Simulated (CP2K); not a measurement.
# C3H2NS (SMILES [c]1nccs1): DFTB2

What is the energy difference between two shapes of C3H2NS at DFTB2? 

The results are computed with CP2K 2026.2.

## 1. The molecule

C3H2NS: 7 atoms, total charge 0, spin state doublet. SMILES: `[c]1nccs1`. Geometry: relaxed at GFN2-xTB.

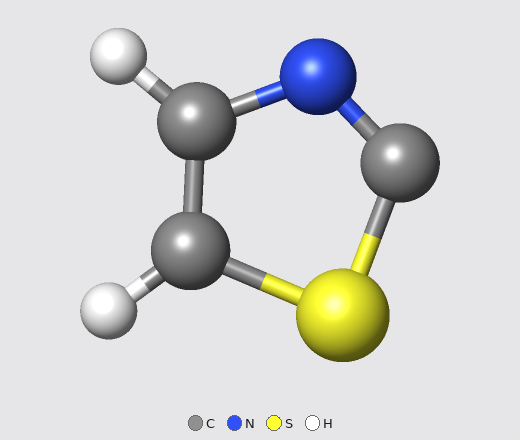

Viewed from a chosen angle; carbon grey, nitrogen blue, sulfur yellow, hydrogen white.

## 2. The energy at DFTB2

The input, molecule.xyz:

```xyz
7

C     -1.212040    -1.205740     0.023600
N     -0.627470    -0.734360     1.026400
C      0.298040     0.217750     0.712700
C      0.387910     0.452860    -0.621140
S     -0.730070    -0.562760    -1.490960
H      0.861540     0.692520     1.494310
H      1.022090     1.139740    -1.144910
```

The input, gas.inp:

```
&FORCE_EVAL
  METHOD QUICKSTEP
  &DFT
    CHARGE 0
    MULTIPLICITY 2
    UKS T
    &QS
      METHOD DFTB
      EPS_DEFAULT 1.0E-10
      &DFTB
        SELF_CONSISTENT T
        &PARAMETER
          PARAM_FILE_PATH DFTB/scc
          PARAM_FILE_NAME scc_parameter
          UFF_FORCE_FIELD uff_table
        &END PARAMETER
      &END DFTB
    &END QS
    &POISSON
      PERIODIC NONE
      POISSON_SOLVER ANALYTIC
    &END POISSON
    ! self-consistent field
    &SCF
      SCF_GUESS ATOMIC
      EPS_SCF 1.0E-06
      MAX_SCF 100
      &DIAGONALIZATION
        ALGORITHM STANDARD
      &END DIAGONALIZATION
      &MIXING
        METHOD DIRECT_P_MIXING
        ALPHA 0.4
      &END MIXING
    &END SCF
    ! extra output
    &PRINT
      &MOMENTS
        PERIODIC F
        REFERENCE COM
        MAX_MOMENT 1
      &END MOMENTS
      &MO ON
        ENERGIES T
        OCCUPATION_NUMBERS T
        NDIGITS 6
        &EACH
          QS_SCF 0
        &END EACH
        ADD_LAST NUMERIC
      &END MO
      &HIRSHFELD OFF
      &END HIRSHFELD
    &END PRINT
  &END DFT
  &SUBSYS
    ! box in angstrom
    &CELL
      ABC [angstrom] 10.2 10.3 11
      PERIODIC NONE
    &END CELL
    &TOPOLOGY
      COORD_FILE_NAME molecule.xyz
      COORD_FILE_FORMAT XYZ
      &CENTER_COORDINATES
      &END CENTER_COORDINATES
    &END TOPOLOGY
  &END SUBSYS
&END FORCE_EVAL

&GLOBAL
  PROJECT_NAME gas
  RUN_TYPE ENERGY
  PRINT_LEVEL MEDIUM
&END GLOBAL
```

The run is started by

```sh
$ OMP_NUM_THREADS=1 cp2k.psmp gas.inp > gas.out
```

The log of the run:

```text
CP2K| version string:                                       CP2K version 2026.2
[...]
 GLOBAL| Method name                                                        CP2K
[...]
 GLOBAL| Run type                                                         ENERGY
[...]
                             - Atoms:                                          7
[...]
                             - Spherical basis functions:                     27
[...]
 Number of electrons:                                                         13
[...]
     1 P_Mix/Diag. 0.40E+00    0.0     1.89264217        69.3951894878  6.94E+01
[...]
    14 DIIS/Diag.  0.33E-06    0.0     0.00000017       -10.6079149594 -6.91E-11
  *** SCF run converged in    14 steps ***
[...]
 TB_DIPOLE| Moment [Debye]          0.94594515       0.95822048      -0.17784975
 TB_DIPOLE| Derivative [a.u.]       0.00000000       0.00000000       0.00000000
[...]
 ENERGY| Total FORCE_EVAL ( QS ) energy [hartree]            -10.607914959444676
[...]
```

It took 0.54 s on 1 thread of Arm Neoverse N1, shared host; peak memory 0.14 GiB.

## 3. The distorted shape at the same level

The input, molecule.xyz:

```xyz
7

C     -1.211051    -1.233507     0.040782
N     -0.649175    -0.809102     0.955344
C      0.316501     0.237666     0.635132
C      0.406416     0.460993    -0.687468
S     -0.800073    -0.525030    -1.529481
H      0.803240     0.701104     1.369368
H      1.046767     1.095896    -1.301805
```

The input, qs.inp:

```
&FORCE_EVAL
   METHOD QUICKSTEP
   &DFT
      CHARGE 0
      MULTIPLICITY 2
      UKS T
      &QS
         METHOD DFTB
         EPS_DEFAULT 1.0E-10
         &DFTB
            SELF_CONSISTENT T
            &PARAMETER
               PARAM_FILE_PATH DFTB/scc
               PARAM_FILE_NAME scc_parameter
               UFF_FORCE_FIELD uff_table
            &END PARAMETER
         &END DFTB
      &END QS
      &POISSON
         PERIODIC NONE
         POISSON_SOLVER ANALYTIC
      &END POISSON
      &SCF
         SCF_GUESS ATOMIC
         EPS_SCF 1.0E-06
         MAX_SCF 100
         &DIAGONALIZATION
            ALGORITHM STANDARD
         &END DIAGONALIZATION
         &MIXING
            METHOD DIRECT_P_MIXING
            ALPHA 0.4
         &END MIXING
      &END SCF
      &PRINT
         &MOMENTS
            PERIODIC F
            REFERENCE COM
            MAX_MOMENT 1
         &END MOMENTS
         &MO ON
            ENERGIES T
            OCCUPATION_NUMBERS T
            NDIGITS 6
            &EACH
               QS_SCF 0
            &END EACH
            ADD_LAST NUMERIC
         &END MO
         &HIRSHFELD OFF
         &END HIRSHFELD
      &END PRINT
   &END DFT
   &SUBSYS
      &CELL
         ABC [angstrom] 10.3 10.3 10.9
         PERIODIC NONE
      &END CELL
      &TOPOLOGY
         COORD_FILE_NAME molecule.xyz
         COORD_FILE_FORMAT XYZ
         &CENTER_COORDINATES
         &END CENTER_COORDINATES
      &END TOPOLOGY
   &END SUBSYS
&END FORCE_EVAL

&GLOBAL
   PROJECT_NAME qs
   RUN_TYPE ENERGY
   PRINT_LEVEL MEDIUM
&END GLOBAL
```

The run is started by

```sh
$ OMP_NUM_THREADS=1 cp2k.psmp -i qs.inp > qs.out 2>&1
```

The log of the run:

```text
CP2K| version string:                                       CP2K version 2026.2
[...]
 GLOBAL| Method name                                                        CP2K
[...]
 GLOBAL| Run type                                                         ENERGY
[...]
                             - Atoms:                                          7
[...]
                             - Spherical basis functions:                     27
[...]
 Number of electrons:                                                         13
[...]
     1 P_Mix/Diag. 0.40E+00    0.0     1.87436734        69.2211916718  6.92E+01
[...]
    14 DIIS/Diag.  0.37E-06    0.0     0.00000036       -10.5785468572 -2.06E-11
  *** SCF run converged in    14 steps ***
[...]
 TB_DIPOLE| Moment [Debye]          1.16869846       1.15288220       0.13469758
 TB_DIPOLE| Derivative [a.u.]       0.00000000       0.00000000       0.00000000
[...]
 ENERGY| Total FORCE_EVAL ( QS ) energy [hartree]            -10.578546857240179
[...]
```

Run time: 0.52 s. Hardware: 1 thread of Arm Neoverse N1, shared host; peak memory 0.14 GiB.

## 4. Results

Level: DFTB2.

| quantity | value |
| --- | --- |
| first shape: total energy | -10.60791 Eh |
| first shape: dipole moment (from atomic charges alone) | 1.36 D |
| first shape: HOMO energy (highest over α and β) | -5.20 eV |
| distorted shape: total energy | -10.57855 Eh |
| distorted shape: dipole moment (from atomic charges alone) | 1.65 D |
| distorted shape: HOMO energy (highest over α and β) | -4.71 eV |
| energy change with the atoms displaced | 0.799 eV |

What this shows: With the atoms displaced the energy rises by 0.80 eV (77.1 kJ/mol). The first shape isn't relaxed at this level, so the change isn't measured from a minimum. The dipole (first shape) comes from point charges on the atoms alone, without atomic dipoles, so it is partial. The dipole (distorted shape) comes from point charges on the atoms alone, without atomic dipoles, so it is partial.
